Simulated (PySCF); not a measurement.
# B₂H₃Cl₂−: electronic excitations at several levels of theory, part 2 of 2

PySCF 2.14.0. Atoms count from 0.

### Step 10. Excited states and response: wB97X-D/def2-SVPD

The job: settings as JSON, then the geometry in Å.

```
{"job": {"kind": "uv", "xc": "wB97X-D", "basis": "def2-SVPD", "ip": true}, "charge": -1, "multiplicity": 1}
B     -0.301356    -0.144736    -0.082780
B      1.368877    -0.142611    -0.199813
Cl     2.462667     1.312071    -0.229927
Cl     2.377755    -1.657722    -0.289671
H     -0.805497     0.985925    -0.084023
H     -0.563960    -0.747823     0.977431
H     -0.749719    -0.849130    -1.006255
```

Level: TDDFT wB97X-D/def2-SVPD, vertical, gas phase, core orbitals frozen in the response.

The log of the run:

```text
coarse grid: 7280 points
cycle   1  E = -971.5266673682  dE =  9.280e-02  |g| = 3.813e-01  |ddm| = 2.878e+00
cycle   2  E = -971.5649356958  dE = -3.827e-02  |g| = 2.457e-01  |ddm| = 1.289e+00
cycle   3  E = -971.5817775318  dE = -1.684e-02  |g| = 3.692e-02  |ddm| = 4.748e-01
cycle   4  E = -971.5822686988  dE = -4.912e-04  |g| = 1.698e-02  |ddm| = 1.592e-01
cycle   5  E = -971.5823937738  dE = -1.251e-04  |g| = 2.353e-03  |ddm| = 5.436e-02
cycle   6  E = -971.5823987112  dE = -4.937e-06  |g| = 1.054e-03  |ddm| = 1.477e-02
final grid: 62024 points
cycle   7  E = -971.6943154197  dE = -4.943e-05  |g| = 5.124e-03  |ddm| = 1.260e-01
cycle   8  E = -971.6943193051  dE = -3.885e-06  |g| = 2.941e-03  |ddm| = 1.701e-02
cycle   9  E = -971.6943213507  dE = -2.046e-06  |g| = 4.833e-04  |ddm| = 5.146e-03
cycle  10  E = -971.6943214206  dE = -6.989e-08  |g| = 1.754e-04  |ddm| = 1.716e-03
cycle  11  E = -971.6943214319  dE = -1.123e-08  |g| = 1.724e-05  |ddm| = 5.046e-04
cycle  12  E = -971.6943214321  dE = -2.412e-10  |g| = 7.900e-06  |ddm| = 1.033e-04
converged SCF energy = -971.6943214321

Static polarisability (au): isotropic 75.799, principal 60.364 80.922 86.112

Singlet excitations
state   eV       nm        f      main configurations
  1   4.8106    257.7   0.00918   H->L+1 0.95
  2   5.6954    217.7   0.00481   H-1->L+1 0.94
  3   6.0291    205.6   0.13070   H->L 0.85
  4   6.1607    201.3   0.13473   H-2->L+1 0.92
  5   6.5997    187.9   0.04467   H-1->L 0.58, H-1->L+2 0.16, H-3->L+1 0.11
  6   6.6030    187.8   0.00699   H-3->L+1 0.86
  7   6.6695    185.9   0.05383   H-2->L 0.66, H-2->L+2 0.17, H-2->L+3 0.10
  8   6.9945    177.3   0.01091   H->L+3 0.42, H->L+2 0.39
  9   7.1104    174.4   0.01204   H->L+2 0.35, H-3->L 0.21, H-1->L+2 0.18
 10   7.3217    169.3   0.00960   H->L+3 0.23, H-4->L+1 0.18, H-1->L+2 0.15

Triplet excitations (Tamm-Dancoff, eV): 3.9443 5.3439 5.5352 5.9374
Vertical ionisation energy (delta-SCF) = 4.7052 eV
```

It took 43 s on 1 thread, shared host.

This run: HOMO -4.52 eV, LUMO 4.96 eV; lowest singlet 4.81 eV.

### Step 11. Ultraviolet spectrum: LC-wPBE/def2-SVPD

The job, as its differences from that of step 10:

```diff
@@ -1,2 +1,2 @@
-{"job": {"kind": "uv", "xc": "wB97X-D", "basis": "def2-SVPD", "ip": true}, "charge": -1, "multiplicity": 1}
+{"job": {"kind": "uv", "xc": "LC-wPBE", "basis": "def2-SVPD", "ip": true}, "charge": -1, "multiplicity": 1}
 B     -0.301356    -0.144736    -0.082780
```

With the program's defaults for keys left out, this is: TDDFT LC-wPBE/def2-SVPD, vertical, gas phase, core orbitals frozen in the response.

The log of the run:

```text
coarse grid: 7280 points
cycle   1  E = -971.2166135979  dE =  1.226e-01  |g| = 3.837e-01  |ddm| = 2.926e+00
cycle   2  E = -971.2578317360  dE = -4.122e-02  |g| = 2.250e-01  |ddm| = 1.135e+00
cycle   3  E = -971.2717060870  dE = -1.387e-02  |g| = 3.703e-02  |ddm| = 4.277e-01
cycle   4  E = -971.2723612602  dE = -6.552e-04  |g| = 1.573e-02  |ddm| = 1.348e-01
cycle   5  E = -971.2724839524  dE = -1.227e-04  |g| = 2.785e-03  |ddm| = 5.742e-02
cycle   6  E = -971.2724928909  dE = -8.939e-06  |g| = 9.010e-04  |ddm| = 1.664e-02
final grid: 62024 points
cycle   7  E = -971.4165032000  dE = -1.687e-05  |g| = 2.687e-03  |ddm| = 3.790e-02
cycle   8  E = -971.4165046138  dE = -1.414e-06  |g| = 1.721e-03  |ddm| = 6.762e-03
cycle   9  E = -971.4165054332  dE = -8.194e-07  |g| = 1.840e-04  |ddm| = 3.410e-03
cycle  10  E = -971.4165054502  dE = -1.706e-08  |g| = 8.360e-05  |ddm| = 5.316e-04
cycle  11  E = -971.4165054541  dE = -3.913e-09  |g| = 1.639e-05  |ddm| = 2.567e-04
cycle  12  E = -971.4165054544  dE = -2.683e-10  |g| = 4.307e-06  |ddm| = 6.966e-05
converged SCF energy = -971.4165054544

Static polarisability (au): isotropic 72.549, principal 58.041 77.856 81.751

Singlet excitations
state   eV       nm        f      main configurations
  1   4.8595    255.1   0.00920   H->L+1 0.91
  2   6.1143    202.8   0.00533   H-1->L+1 0.88
  3   6.4982    190.8   0.24694   H-2->L+1 0.85
  4   6.5957    188.0   0.03582   H->L 0.77
  5   6.8850    180.1   0.00085   H-3->L+1 0.93
  6   7.1630    173.1   0.05781   H-1->L 0.51, H-1->L+3 0.35
  7   7.2221    171.7   0.06315   H-2->L 0.53, H-2->L+3 0.38
  8   7.5328    164.6   0.01029   H->L+3 0.37, H-3->L 0.19, H->L+2 0.17
  9   7.6212    162.7   0.00771   H->L+3 0.40, H->L+2 0.20, H-1->L+3 0.10
 10   7.7258    160.5   0.04287   H-4->L+1 0.81

Triplet excitations (Tamm-Dancoff, eV): 3.8168 5.5912 5.9150 6.4227
Vertical ionisation energy (delta-SCF) = 4.8527 eV
```

Run time: 55 s. Hardware: 1 thread, shared host.

In short: HOMO -5.34 eV, LUMO 4.92 eV; lowest singlet 4.86 eV.

### Step 12. TDDFT and polarisability: PBE0/6-31G*

The job, as its differences from that of step 11:

```diff
@@ -1,2 +1,2 @@
-{"job": {"kind": "uv", "xc": "LC-wPBE", "basis": "def2-SVPD", "ip": true}, "charge": -1, "multiplicity": 1}
+{"job": {"kind": "uv", "xc": "PBE0", "basis": "6-31G*"}, "charge": -1, "multiplicity": 1}
 B     -0.301356    -0.144736    -0.082780
```

Method: TDDFT PBE0/6-31G*, vertical, gas phase, core orbitals frozen in the response.

The log of the run:

```text
coarse grid: 7280 points
cycle   1  E = -971.5540014961  dE =  9.187e-02  |g| = 4.482e-01  |ddm| = 2.403e+00
cycle   2  E = -971.5790207069  dE = -2.502e-02  |g| = 3.615e-01  |ddm| = 1.189e+00
cycle   3  E = -971.6239481254  dE = -4.493e-02  |g| = 3.470e-02  |ddm| = 5.050e-01
cycle   4  E = -971.6242927005  dE = -3.446e-04  |g| = 1.320e-02  |ddm| = 6.762e-02
cycle   5  E = -971.6243437145  dE = -5.101e-05  |g| = 4.018e-03  |ddm| = 2.313e-02
cycle   6  E = -971.6243487550  dE = -5.040e-06  |g| = 3.814e-04  |ddm| = 6.051e-03
final grid: 62024 points
cycle   7  E = -971.5940993077  dE = -8.949e-06  |g| = 3.673e-03  |ddm| = 1.367e-02
cycle   8  E = -971.5940989342  dE =  3.734e-07  |g| = 3.968e-03  |ddm| = 1.028e-02
cycle   9  E = -971.5941041109  dE = -5.177e-06  |g| = 5.049e-04  |ddm| = 5.581e-03
cycle  10  E = -971.5941041840  dE = -7.311e-08  |g| = 7.249e-05  |ddm| = 7.200e-04
cycle  11  E = -971.5941041856  dE = -1.621e-09  |g| = 1.916e-05  |ddm| = 1.174e-04
cycle  12  E = -971.5941041858  dE = -1.382e-10  |g| = 4.695e-06  |ddm| = 3.337e-05
converged SCF energy = -971.5941041858

Static polarisability (au): isotropic 52.249, principal 34.983 59.388 62.377

Singlet excitations
state   eV       nm        f      main configurations
  1   4.7720    259.8   0.01310   H->L 0.96
  2   5.3984    229.7   0.00477   H-1->L 0.96
  3   6.0386    205.3   0.16297   H-2->L 0.96
  4   6.5470    189.4   0.00024   H-3->L 1.00
  5   7.4678    166.0   0.05347   H-4->L 0.87
  6   7.5584    164.0   0.09999   H->L+1 0.89
  7   7.8664    157.6   0.00609   H-5->L 0.98
  8   8.3010    149.4   0.00881   H-1->L+1 0.94
  9   8.3884    147.8   0.00254   H-2->L+1 0.99
 10   8.6498    143.3   0.04522   H-6->L 0.93

Triplet excitations (Tamm-Dancoff, eV): 3.6976 4.9781 5.1943 6.4025
```

It took 3.1 s on 1 thread, shared host.

Key values: HOMO -2.15 eV, LUMO 4.12 eV; lowest singlet 4.77 eV.

### Step 13. Excited states and response: PBE0/def2-SVP

The job, as its differences from that of step 12:

```diff
@@ -1,2 +1,2 @@
-{"job": {"kind": "uv", "xc": "PBE0", "basis": "6-31G*"}, "charge": -1, "multiplicity": 1}
+{"job": {"kind": "uv", "xc": "PBE0", "basis": "def2-SVP"}, "charge": -1, "multiplicity": 1}
 B     -0.301356    -0.144736    -0.082780
```

With the program's defaults for keys left out, this is: TDDFT PBE0/def2-SVP, vertical, gas phase, core orbitals frozen in the response.

The log of the run:

```text
coarse grid: 7280 points
cycle   1  E = -971.1422532562  dE =  4.478e-02  |g| = 4.283e-01  |ddm| = 2.493e+00
cycle   2  E = -971.1615250816  dE = -1.927e-02  |g| = 3.631e-01  |ddm| = 1.157e+00
cycle   3  E = -971.2083812165  dE = -4.686e-02  |g| = 3.743e-02  |ddm| = 5.540e-01
cycle   4  E = -971.2087687588  dE = -3.875e-04  |g| = 1.220e-02  |ddm| = 6.515e-02
cycle   5  E = -971.2088077273  dE = -3.897e-05  |g| = 5.572e-03  |ddm| = 2.430e-02
cycle   6  E = -971.2088170145  dE = -9.287e-06  |g| = 2.712e-04  |ddm| = 8.104e-03
final grid: 62024 points
cycle   7  E = -971.3101322318  dE = -1.290e-05  |g| = 3.288e-03  |ddm| = 1.662e-02
cycle   8  E = -971.3101319535  dE =  2.783e-07  |g| = 3.488e-03  |ddm| = 8.062e-03
cycle   9  E = -971.3101361079  dE = -4.154e-06  |g| = 5.126e-04  |ddm| = 4.637e-03
cycle  10  E = -971.3101361801  dE = -7.220e-08  |g| = 7.094e-05  |ddm| = 8.731e-04
cycle  11  E = -971.3101361816  dE = -1.578e-09  |g| = 2.005e-05  |ddm| = 1.327e-04
cycle  12  E = -971.3101361818  dE = -1.555e-10  |g| = 3.269e-06  |ddm| = 4.033e-05
converged SCF energy = -971.3101361818

Static polarisability (au): isotropic 52.410, principal 39.806 56.922 60.503

Singlet excitations
state   eV       nm        f      main configurations
  1   4.8166    257.4   0.01382   H->L 0.96
  2   5.5068    225.1   0.00487   H-1->L 0.97
  3   6.1345    202.1   0.16939   H-2->L 0.96
  4   6.4694    191.6   0.00043   H-3->L 1.00
  5   7.4855    165.6   0.06269   H-4->L 0.93
  6   7.8153    158.6   0.00347   H-5->L 0.99
  7   8.2291    150.7   0.09836   H->L+1 0.85, H-6->L 0.11
  8   8.6535    143.3   0.08298   H-6->L 0.83, H->L+1 0.11
  9   8.9331    138.8   0.03223   H->L+2 0.48, H-1->L+1 0.44
 10   9.0464    137.1   0.00631   H-7->L 0.76, H-2->L+1 0.20

Triplet excitations (Tamm-Dancoff, eV): 3.8086 5.1205 5.3070 6.3050
```

Run time: 3.4 s. Hardware: 1 thread, shared host.

Key values: HOMO -2.10 eV, LUMO 4.23 eV; lowest singlet 4.82 eV.

### Step 14. Ultraviolet spectrum: PBE0/def2-TZVP

The job, as its differences from that of step 13:

```diff
@@ -1,2 +1,2 @@
-{"job": {"kind": "uv", "xc": "PBE0", "basis": "def2-SVP"}, "charge": -1, "multiplicity": 1}
+{"job": {"kind": "uv", "xc": "PBE0", "basis": "def2-TZVP"}, "charge": -1, "multiplicity": 1}
 B     -0.301356    -0.144736    -0.082780
```

Method: TDDFT PBE0/def2-TZVP, vertical, gas phase, core orbitals frozen in the response.

The log of the run:

```text
coarse grid: 7280 points
cycle   1  E = -971.6112575251  dE =  8.183e-02  |g| = 4.525e-01  |ddm| = 2.084e+00
cycle   2  E = -971.6257312352  dE = -1.447e-02  |g| = 4.121e-01  |ddm| = 1.302e+00
cycle   3  E = -971.6844197036  dE = -5.869e-02  |g| = 3.656e-02  |ddm| = 6.677e-01
cycle   4  E = -971.6847256412  dE = -3.059e-04  |g| = 2.120e-02  |ddm| = 6.512e-02
cycle   5  E = -971.6848234690  dE = -9.783e-05  |g| = 2.998e-03  |ddm| = 2.278e-02
cycle   6  E = -971.6848247153  dE = -1.246e-06  |g| = 2.247e-03  |ddm| = 5.491e-03
final grid: 62024 points
cycle   7  E = -971.6854368775  dE = -2.471e-05  |g| = 4.563e-03  |ddm| = 3.219e-02
cycle   8  E = -971.6854369053  dE = -2.782e-08  |g| = 4.011e-03  |ddm| = 7.208e-03
cycle   9  E = -971.6854409227  dE = -4.017e-06  |g| = 7.231e-04  |ddm| = 3.604e-03
cycle  10  E = -971.6854410693  dE = -1.465e-07  |g| = 1.734e-04  |ddm| = 8.709e-04
cycle  11  E = -971.6854410789  dE = -9.640e-09  |g| = 4.092e-05  |ddm| = 2.512e-04
cycle  12  E = -971.6854410794  dE = -4.479e-10  |g| = 8.542e-06  |ddm| = 4.930e-05
converged SCF energy = -971.6854410794

Static polarisability (au): isotropic 66.805, principal 51.177 72.118 77.121

Singlet excitations
state   eV       nm        f      main configurations
  1   4.7288    262.2   0.00962   H->L 0.97
  2   5.4049    229.4   0.00381   H-1->L 0.97
  3   5.9621    208.0   0.15122   H-2->L 0.95
  4   6.3370    195.7   0.00039   H-3->L 0.99
  5   7.1197    174.1   0.15842   H->L+1 0.94
  6   7.2613    170.7   0.06156   H-4->L 0.88
  7   7.5817    163.5   0.02871   H->L+2 0.92
  8   7.6753    161.5   0.00148   H-5->L 0.97
  9   7.7257    160.5   0.04164   H-1->L+1 0.95
 10   7.8112    158.7   0.05004   H-2->L+1 0.97

Triplet excitations (Tamm-Dancoff, eV): 3.7763 5.0273 5.2165 6.1641
```

Run time: 8.3 s. Hardware: 1 thread, shared host.

Key values: HOMO -2.50 eV, LUMO 3.75 eV; lowest singlet 4.73 eV.

### Step 15. Side by side: electronic excitations

Excitations and ground-state properties, with basis size and wall time:

```csv
run,lowest singlet (eV),brightest (eV),f,gap (eV),α (Å³),functions,time
HF/def2-SVPD,5.44,7.84,0.171,10.69,10.10,118,9.1 s
LDA/def2-SVPD,4.32,5.16,0.153,3.91,12.40,118,39 s
PBE/def2-SVPD,4.39,5.24,0.120,4.01,12.19,118,46 s
B3LYP/def2-SVPD,4.65,5.73,0.149,5.79,11.57,118,40 s
PBE0/def2-SVPD,4.67,5.82,0.159,6.16,11.38,118,40 s
BHandHLYP/def2-SVPD,4.96,6.49,0.161,7.87,10.82,118,38 s
CAM-B3LYP/def2-SVPD,4.78,6.15,0.164,8.19,11.18,118,48 s
wB97X-D/def2-SVPD,4.81,6.16,0.135,9.48,11.23,118,43 s
LC-wPBE/def2-SVPD,4.86,6.50,0.247,10.26,10.75,118,55 s
PBE0/6-31G*,4.77,6.04,0.163,6.28,7.74,70,3.1 s
PBE0/def2-SVP,4.82,6.13,0.169,6.33,7.77,79,3.4 s
PBE0/def2-TZVP,4.73,7.12,0.158,6.25,9.90,154,8.3 s
```

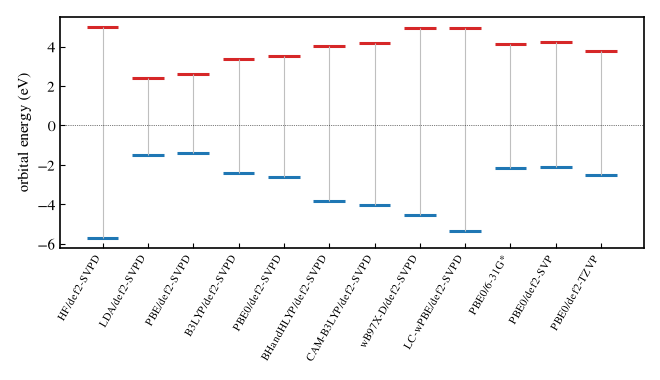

HOMO (blue) and LUMO (red) run by run.

### Step 16. Summary of results

What follows sums up all 2 parts.

```
                                quantity                        value
    rotational constants (main isotopes)         5.14, 3.19, 2.00 GHz
           lowest singlet (HF/def2-SVPD)  5.44 eV (228 nm), f = 0.011
brightest single state of those computed  state 6, 7.84 eV, f = 0.171
                          lowest triplet                      4.14 eV
       vertical ionisation energy (ΔSCF)                      4.10 eV
             range of the lowest singlet              4.32 to 5.44 eV
```

In words: Single values in the summary come from the first run of each kind that ended normally (HF/def2-SVPD), which need not be the best level. The optimisation took 4 steps and gained 0.082 eV; among the close pairs (by a distance rule), B1–Cl3 changed most, from 1.770 to 1.822 Å. The first singlet state (HOMO→LUMO+7 0.59, HOMO→LUMO+3 0.17) lies at 5.44 eV and is weak; of the 10 states computed, the strongest absorption comes from state 6 at 7.84 eV. The lowest triplet lies 1.29 eV below the lowest singlet (triplets in Tamm-Dancoff, singlets in full TDDFT). In the gas-phase run even the lowest singlet lies above the computed detachment energy of this anion, so its states are not to be taken as bound. At HF/def2-SVPD, all states lie near or above the ionisation energy, where they hang on the basis. ΔSCF puts the ionisation energy at 4.10 eV, 1.60 eV below −ε(HOMO). The lowest singlet runs from 4.32 eV (LDA/def2-SVPD) to 5.44 eV (HF/def2-SVPD), while the orbital gap spans 3.91 to 10.69 eV. The lowest state need not be the same one in every run. The runs solved for a few states only, so the brightest column depends on that window.
